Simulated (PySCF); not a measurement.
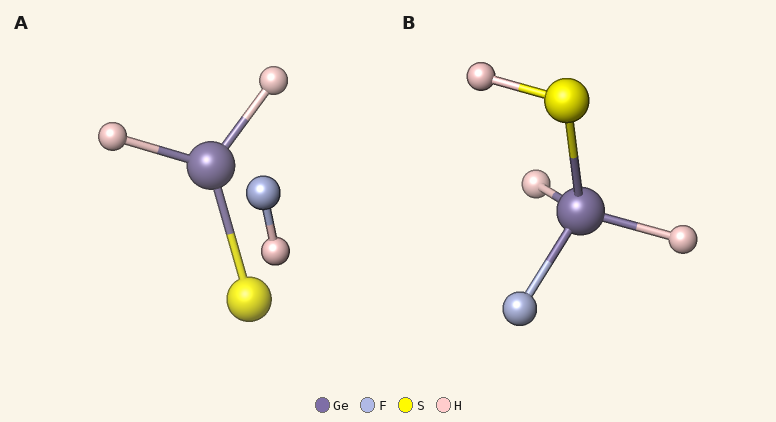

2 stationary structures of one formula. Geometries: PBE0-D4/def2-TZVP. Electronic energies: CCSD(T)/CBS (MP2 limit from def2-TZVPP and def2-QZVPP plus CCSD(T) − MP2) (PySCF 2.14.0), without zero-point energy.

> Which is lowest in energy, and by how much?

B is lowest (C1); A lies 35.7 kcal/mol above it (Cs).

Give E(B) − E(A) in kcal/mol at these levels too: PBE0-D4/def2-SVP; RHF/STO-3G; r2SCAN-D4/def2-TZVPP; PBE0-D4/def2-TZVP; PBE-D4/def2-TZVPP; PBE-D4/def2-SVP; RHF-CCSD(T) (frozen core)/def2-SVP; PBE0-D4/def2-TZVPP.

```csv
level,E(B) − E(A) (kcal/mol)
PBE0-D4/def2-SVP,−33.9
RHF/STO-3G,−74.6
r2SCAN-D4/def2-TZVPP,−36.4
PBE0-D4/def2-TZVP,−36.3
PBE-D4/def2-TZVPP,−32.5
PBE-D4/def2-SVP,−31.6
RHF-CCSD(T) (frozen core)/def2-SVP,−36.3
PBE0-D4/def2-TZVPP,−35.5
```

Timing: 16 of the runs behind this (PySCF; inputs of 6 atoms) took 0.5 to 37 s of wall time each (median 3 s), on 4 threads of AMD EPYC 9R45. The hosts were shared, so the times are rough.
